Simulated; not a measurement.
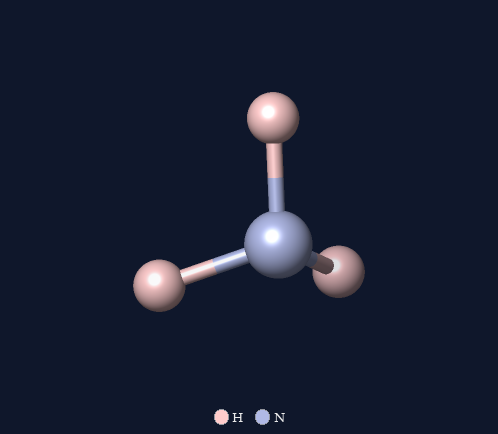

Rendered structure (ball-and-stick style).

Computed geometry: PBE0-D4/def2-TZVP optimisation.

Identify the structure.

Formula NH₃. This geometry has C3v symmetry. Coordination: 1 N trigonal pyramidal.

Timing: the PBE0-D4/def2-TZVP relaxation behind this (4 atoms in its input) needed 0.4 s of wall time on 8 threads of Intel Xeon 6975P-C. The host was shared, so the time is rough. The program was a development build.
